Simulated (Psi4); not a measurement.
## Run report: CH₅P, property calculation

System: CH₅P, SMILES C=[PH3].
Method: wB97X-D3(BJ)/aug-cc-pVDZ, RKS (Psi4 1.11).

The geometry comes from this level: GFN2-xTB.

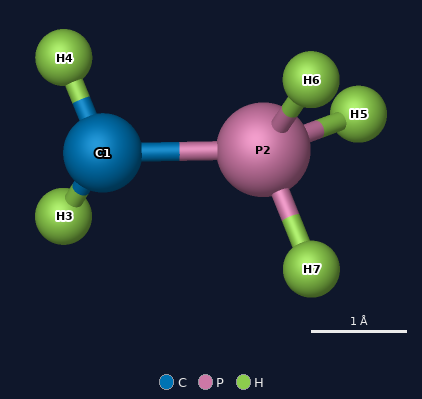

Fig. 1: The structure (ball-and-stick view, seen at a tilt; atoms are numbered from 1 in the order of the input). Bond lengths as drawn: C–H 1.09 Å, C–P 1.69 Å and H–P 1.38 to 1.43 Å.

### Key numbers

| quantity | value |
| --- | --- |
| outcome | converged |
| total energy | −382.418120 hartree |
| dispersion energy | −0.009507 hartree |
| basis functions | 95 |
| HOMO | −8.01 eV |
| LUMO | 0.74 eV |
| dipole moment | 2.69 D |
| hardware | 1 thread of Intel Xeon (Granite Rapids), 192 GiB of memory available, shared host |
| wall time | 6.6 s |
| peak memory | 0.73 GiB |

### Input (calc.py)
```python
import psi4

psi4.set_memory(1600000000)
psi4.set_num_threads(1)
psi4.core.set_output_file('ch5p.out', False)

m = psi4.geometry("""
0 1
C     -0.53229805    -1.98485494     0.65809712
P      0.28175817     1.00130918    -0.14624590
H      0.79729435    -3.34489083    -0.12353140
H     -2.46040452    -2.39808135     0.07528669
H      0.56194786     2.44951969    -2.40229544
H     -1.26881881     2.69782971     1.08700826
H      2.62052101     1.57918743     0.85171846
units au
""")

options = {'basis': 'aug-cc-pVDZ', 'scf_type': 'df'}
psi4.set_options(options)

result, w = psi4.energy("wb97x-d3bj", return_wfn=True)
psi4.oeprop(w, "MAYER_INDICES", "MULTIPOLE(3)", "MULLIKEN_CHARGES", "ESP_AT_NUCLEI")
print(f'wb97x-d3bj energy: {result:.10f} Eh')
for k, v in sorted(psi4.core.scalar_variables().items()):
    print(f'{k:45s} {v:18.10f}')
```

Command:
```bash
python calc.py
```

### Log
```
=> Loading Basis Set <=

    Name: AUG-CC-PVDZ
    Role: ORBITAL
    Keyword: BASIS

   => WB97X-D3BJ: Empirical Dispersion <=

        s6 =       1.000000
        s8 =       0.264100
        a1 =       0.000000
        a2 =       5.495900

         ---------------------------------------------------------
                                   SCF
                              RKS Reference
                        1 Threads,   1525 MiB Core
         ---------------------------------------------------------

  ==> Geometry <==

    Molecular point group: c1
    Full point group: C1

    Geometry (in Bohr), charge = 0, multiplicity = 1:

       Center              X                  Y                   Z               Mass
    ------------   -----------------  -----------------  -----------------  -----------------
         C           -0.586284269633    -2.155378199641     0.598705537401    12.000000000000
         P            0.227771950367     0.830785920359    -0.205637482599    30.973761998420
         H            0.743308130367    -3.515414089641    -0.182922982599     1.007825032230
         H           -2.514390739633    -2.568604609641     0.015895107401     1.007825032230
         H            0.507961640367     2.278996430359    -2.461687022599     1.007825032230
         H           -1.322805029633     2.527306450359     1.027616677401     1.007825032230
         H            2.566534790367     1.408664170359     0.792326877401     1.007825032230

  Running in c1 symmetry.

  Rotational constants: A =      2.65663  B =      0.46104  C =      0.44227 [cm^-1]
  Rotational constants: A =  79643.91089  B =  13821.69863  C =  13259.03070 [MHz]
  Nuclear repulsion =   63.567223253434804

  Charge       = 0
  Multiplicity = 1
  Electrons    = 26
  Nalpha       = 13
  Nbeta        = 13

  ==> Algorithm <==

  SCF Algorithm Type is DF.
  DIIS enabled.
  MOM disabled.
  Fractional occupation disabled.
  Guess Type is SAD.
  Energy threshold   = 1.00e-06
  Density threshold  = 1.00e-06
  Integral threshold = 1.00e-12

  ==> Primary Basis <==

  Basis Set: AUG-CC-PVDZ
    Blend: AUG-CC-PVDZ
    Number of shells: 45
    Number of basis functions: 95
    Number of Cartesian functions: 99
    Spherical Harmonics?: true
    Max angular momentum: 2

  ==> DFT Potential <==

   => LibXC <=

    Version 7.1.2

   => Composite Functional: WB97X-D3BJ <=

    wB97X-V with D3(BJ) instead of VV10 dispersion

    Deriv               =              1
    GGA                 =           TRUE
    Meta                =          FALSE

    Exchange Hybrid     =           TRUE
    MP2 Hybrid          =          FALSE

   => Exchange-Correlation Functionals <=

    1.0000   wB97X-V range-separated functional

   => Exact (HF) Exchange <=

    0.8330            HF,LR [omega = 0.3000]
    0.1670               HF

   => LibXC Density Thresholds  <==

    XC_HYB_GGA_XC_WB97X_V:  1.00E-14

   => Molecular Quadrature <=

    Radial Scheme          =       TREUTLER
    Pruning Scheme         =           NONE
    Nuclear Scheme         =       TREUTLER

    Blocking Scheme        =         OCTREE
    BS radius alpha        =              1
    Pruning alpha          =              1
    Radial Points          =             75
    Spherical Points       =            302
    Total Points           =         153417
    Total Blocks           =           1181
    Max Points             =            256
    Max Functions          =             95
    Weights Tolerance      =       1.00E-15

   => Loading Basis Set <=

    Name: (AUG-CC-PVDZ AUX)
    Role: JKFIT
    Keyword: DF_BASIS_SCF

  ==> Integral Setup <==

  DFHelper Memory: AOs need 0.078 GiB; user supplied 0.702 GiB.
  SCF_SUBTYPE=INCORE selected. In-core MEM_DF algorithm will be used.
  Using in-core AOs.

  ==> MemDFJK: Density-Fitted J/K Matrices <==

    J tasked:                   Yes
    K tasked:                   Yes
    wK tasked:                  Yes
    Omega:                3.000E-01
    Memory [MiB]:               718
    Algorithm:                 Core
    Schwarz Cutoff:           1E-12
    Mask sparsity (%):       0.0000
    Fitting Condition:        1E-10

   => Auxiliary Basis Set <=

  Basis Set: (AUG-CC-PVDZ AUX)
    Blend: AUG-CC-PVDZ-JKFIT
    Number of shells: 128
    Number of basis functions: 374
    Number of Cartesian functions: 426
    Spherical Harmonics?: true
    Max angular momentum: 3

  Cached 100.0% of DFT collocation blocks in 0.416 [GiB].

  Minimum eigenvalue in the overlap matrix is 1.7271002102E-04.
  Reciprocal condition number of the overlap matrix is 1.7867698380E-05.
    Using symmetric orthogonalization.

  ==> Pre-Iterations <==

  SCF Guess: Superposition of Atomic Densities via on-the-fly atomic UHF (no occupation information).

   -------------------------
    Irrep   Nso     Nmo
   -------------------------
     A         95      95
   -------------------------
    Total      95      95
   -------------------------

  ==> Iterations <==

                           Total Energy        Delta E     RMS |[F,P]|

   @DF-RKS iter SAD:  -382.15673197091354   -3.82157e+02   0.00000e+00
   @DF-RKS iter   1:  -382.19766819073402   -4.09362e-02   6.43343e-03 ADIIS/DIIS
   @DF-RKS iter   2:  -382.22419343437770   -2.65252e-02   5.90412e-03 ADIIS/DIIS
   @DF-RKS iter   3:  -382.41660205936734   -1.92409e-01   4.04159e-04 ADIIS/DIIS
   @DF-RKS iter   4:  -382.41796774129273   -1.36568e-03   1.26874e-04 ADIIS/DIIS
   @DF-RKS iter   5:  -382.41810466327667   -1.36922e-04   3.24029e-05 DIIS
   @DF-RKS iter   6:  -382.41811829623140   -1.36330e-05   8.57841e-06 DIIS
   @DF-RKS iter   7:  -382.41811998297254   -1.68674e-06   2.92486e-06 DIIS
   @DF-RKS iter   8:  -382.41812025328494   -2.70312e-07   7.91455e-07 DIIS
  Energy and wave function converged.

  ==> Post-Iterations <==

   Electrons on quadrature grid:
      Ntotal   =   25.9999974249 ; deviation = -2.575e-06

    Orbital Energies [Eh]
    ---------------------

    Doubly Occupied:

       1A    -77.159456     2A    -10.245442     3A     -6.723910
       4A     -4.878324     5A     -4.877334     6A     -4.875191
       7A     -0.875586     8A     -0.732828     9A     -0.561320
      10A     -0.532965    11A     -0.480007    12A     -0.472156
      13A     -0.294194

    Virtual:

      14A      0.027123    15A      0.043840    16A      0.051768
      17A      0.058305    18A      0.073926    19A      0.081811
      20A      0.102522    21A      0.113842    22A      0.129918
      23A      0.141137    24A      0.145363    25A      0.152401
      26A      0.169608    27A      0.171307    28A      0.205143
      29A      0.219080    30A      0.228807    31A      0.229666
      32A      0.293254    33A      0.308894    34A      0.325378
      35A      0.356968    36A      0.379525    37A      0.397738
      38A      0.413360    39A      0.414998    40A      0.432756
      41A      0.453208    42A      0.476792    43A      0.480760
      44A      0.496062    45A      0.510797    46A      0.521751
      47A      0.531628    48A      0.540069    49A      0.544408
      50A      0.560670    51A      0.599991    52A      0.627979
      53A      0.661324    54A      0.666061    55A      0.690782
      56A      0.730009    57A      0.762926    58A      0.768969
      59A      0.831900    60A      0.836414    61A      0.873350
      62A      0.922752    63A      0.929741    64A      0.938033
      65A      0.952498    66A      0.979986    67A      1.016189
      68A      1.057378    69A      1.091810    70A      1.180611
      71A      1.217115    72A      1.299708    73A      1.390989
      74A      1.453484    75A      1.601372    76A      1.609273
      77A      1.628262    78A      1.709964    79A      1.712378
      80A      1.753027    81A      1.854060    82A      1.898259
      83A      1.906793    84A      1.922220    85A      2.042928
      86A      2.052883    87A      2.071681    88A      2.145587
      89A      2.210977    90A      2.227941    91A      2.248726
      92A      2.295381    93A      2.390275    94A      2.673373
      95A      2.775114

    Final Occupation by Irrep:
              A
    DOCC [    13 ]
    NA   [    13 ]
    NB   [    13 ]

  @DF-RKS Final Energy:  -382.41812025328494

   => Energetics <=

    Nuclear Repulsion Energy =             63.5672232534348041
    One-Electron Energy =                -651.4501099115282159
    Two-Electron Energy =                 227.7008391579835518
    DFT Exchange-Correlation Energy =     -22.2265653296796160
    Empirical Dispersion Energy =          -0.0095074234954673
    VV10 Nonlocal Energy =                  0.0000000000000000
    Total Energy =                       -382.4181202532849397

Computation Completed

Properties will be evaluated at   0.000000,   0.000000,   0.000000 [a0]

Properties computed using the SCF density matrix

 Multipole Moments:

 ------------------------------------------------------------------------------------
     Multipole            Electronic (a.u.)      Nuclear  (a.u.)        Total (a.u.)
 ------------------------------------------------------------------------------------

 L = 1.  Multiply by 2.5417464519 to convert [e a0] to [Debye]
 Dipole X            :          0.3474808           -0.1205176            0.2269632
 Dipole Y            :          1.2338906           -0.3395320            0.8943586
 Dipole Z            :         -0.2186367           -0.3011004           -0.5197371
 Magnitude           :                                                    1.0590166

 ------------------------------------------------------------------------------------

	total time  =          5 seconds =       0.08 minutes

Properties will be evaluated at   0.000000,   0.000000,   0.000000 [a0]
OEProp: No title given, name of density matrix used for the following properties is 'SCF density'

 Multipole Moments:

 ------------------------------------------------------------------------------------
     Multipole            Electronic (a.u.)      Nuclear  (a.u.)        Total (a.u.)
 ------------------------------------------------------------------------------------

 L = 1.  Multiply by 2.5417464519 to convert [e a0] to [Debye]
 Dipole X            :          0.3474808           -0.1205176            0.2269632
 Dipole Y            :          1.2338906           -0.3395320            0.8943586
 Dipole Z            :         -0.2186367           -0.3011004           -0.5197371
 Magnitude           :                                                    1.0590166

 L = 2.  Multiply by 1.3450342976 to convert [e a0^2] to [Debye ang]
 Quadrupole XX       :        -33.5996023           18.3101832          -15.2894191
 Quadrupole XY       :        -16.1146869           15.6957664           -0.4189205
 Quadrupole XZ       :          3.8063440           -3.5608258            0.2455182
 Quadrupole YY       :        -87.7043966           70.7483130          -16.9560836
 Quadrupole YZ       :         13.1286805          -11.5999615            1.5287191
 Quadrupole ZZ       :        -28.9604649           10.5623859          -18.3980790
 Traceless XX        :         16.4885523          -14.8967775            1.5917748
 Traceless YY        :        -37.6162420           37.5413523           -0.0748897
 Traceless ZZ        :         21.1276897          -22.6445748           -1.5168850

 L = 3.  Multiply by 0.7117614979 to convert [e a0^3] to [Debye ang^2]
 Octupole XXX        :          3.1938851           -1.7951569            1.3987282
 Octupole XXY        :          9.6106188           -7.6907378            1.9198810
 Octupole XXZ        :         -8.2283471            7.4562509           -0.7720962
 Octupole XYY        :         23.3363266          -22.1052690            1.2310576
 Octupole XYZ        :         -1.2988846            1.1156817           -0.1832029
 Octupole XZZ        :         -0.3661585            2.2003423            1.8341838
 Octupole YYY        :         89.2542264          -81.0940185            8.1602079
 Octupole YYZ        :        -10.3125035            7.7539245           -2.5585790
 Octupole YZZ        :         -6.1299841           13.1367978            7.0068138
 Octupole ZZZ        :          7.3923761          -12.1839399           -4.7915638

 ------------------------------------------------------------------------------------

 Electrostatic potentials at the nuclear coordinates:
 ---------------------------------------------
   Center     Electrostatic Potential (a.u.)
 ---------------------------------------------
    1  C           -14.793116223743
    2  P           -54.083159291686
    3  H            -1.113441718447
    4  H            -1.113434103603
    5  H            -1.068278622917
    6  H            -1.052215349317
    7  H            -1.052185448930
 ---------------------------------------------
  Mulliken Charges: (a.u.)
   Center  Symbol    Alpha    Beta     Spin     Total
       1     C     2.88738  2.88738  0.00000  0.22523
       2     P     7.70083  7.70083  0.00000 -0.40166
       3     H     0.67643  0.67643  0.00000 -0.35286
       4     H     0.67603  0.67603  0.00000 -0.35206
       5     H     0.36076  0.36076  0.00000  0.27848
       6     H     0.34937  0.34937  0.00000  0.30126
       7     H     0.34920  0.34920  0.00000  0.30159

   Total alpha = 13.00000, Total beta = 13.00000, Total charge = -0.00000

  Mayer Bond Indices:

  Irrep: 1 Size: 7 x 7

                 1                   2                   3                   4                   5

    1     0.00000000000000     1.39448206193255     0.92122194266672     0.92102555473581     0.06810124861019
    2     1.39448206193255     0.00000000000000    -0.10106996725543    -0.10009239040187     0.87028345652329
    3     0.92122194266672    -0.10106996725543     0.00000000000000    -0.10304135281987     0.00324374160081
    4     0.92102555473581    -0.10009239040187    -0.10304135281987     0.00000000000000     0.00320574032585
    5     0.06810124861019     0.87028345652329     0.00324374160081     0.00320574032585     0.00000000000000
    6    -0.00131348316877     0.87836701490167     0.01202766192249    -0.00202753584351     0.02443930488132
    7    -0.00142764040515     0.87824894286009    -0.00199915308996     0.01202652998016     0.02465066977998

                 6                   7

    1    -0.00131348316877    -0.00142764040515
    2     0.87836701490167     0.87824894286009
    3     0.01202766192249    -0.00199915308996
    4    -0.00202753584351     0.01202652998016
    5     0.02443930488132     0.02465066977998
    6     0.00000000000000     0.02106748355458
    7     0.02106748355458     0.00000000000000

  Atomic Valences:

 #  #
 Irrep: 1
      1:    3.302089684371347
      2:    3.820219118560291
      3:    0.730382873024764
      4:    0.731096545976553
      5:    0.993924161721442
      6:    0.932560446247767
      7:    0.932566832679696
```

### Standard output
```
wb97x-d3bj energy: -382.4181202533 Eh
CURRENT ENERGY                                   -382.4181202533
CURRENT REFERENCE ENERGY                         -382.4181202533
DD SOLVATION ENERGY                                 0.0000000000
DFT FUNCTIONAL TOTAL ENERGY                      -382.4086128298
DFT TOTAL ENERGY                                 -382.4181202533
DFT VV10 ENERGY                                     0.0000000000
DFT XC ENERGY                                     -22.2265653297
DISPERSION CORRECTION ENERGY                       -0.0095074235
ESP AT CENTER 1                                   -14.7931162237
ESP AT CENTER 2                                   -54.0831592917
ESP AT CENTER 3                                    -1.1134417184
ESP AT CENTER 4                                    -1.1134341036
ESP AT CENTER 5                                    -1.0682786229
ESP AT CENTER 6                                    -1.0522153493
ESP AT CENTER 7                                    -1.0521854489
GRID ELECTRONS ALPHA                               12.9999987125
GRID ELECTRONS BETA                                12.9999987125
GRID ELECTRONS TOTAL                               25.9999974249
NUCLEAR REPULSION ENERGY                           63.5672232534
ONE-ELECTRON ENERGY                              -651.4501099115
PCM POLARIZATION ENERGY                             0.0000000000
PE ENERGY                                           0.0000000000
SCF ITERATION ENERGY                             -382.4181202533
SCF ITERATIONS                                      8.0000000000
SCF TOTAL ENERGY                                 -382.4181202533
TWO-ELECTRON ENERGY                               227.7008391580
WB97X-D3BJ DISPERSION CORRECTION ENERGY            -0.0095074235
XC GRID RADIAL POINTS                              75.0000000000
XC GRID SPHERICAL POINTS                          302.0000000000
XC GRID TOTAL POINTS                           153417.0000000000
```

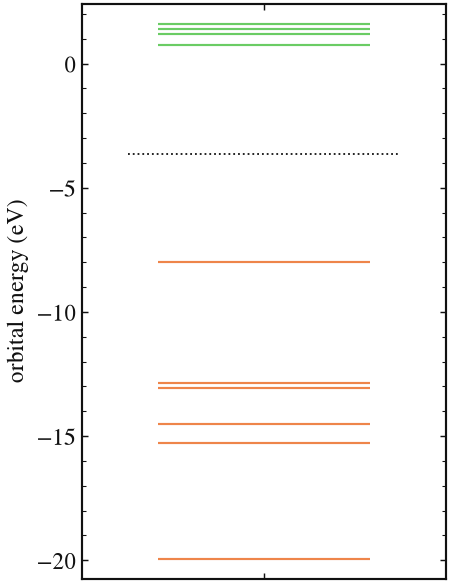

Fig. 2: Orbital energies near the frontier; the dotted line parts filled from empty levels, and levels within 0.02 eV of each other stand side by side. Highest filled −8.01 eV, lowest empty 0.74 eV, 8.75 eV apart.
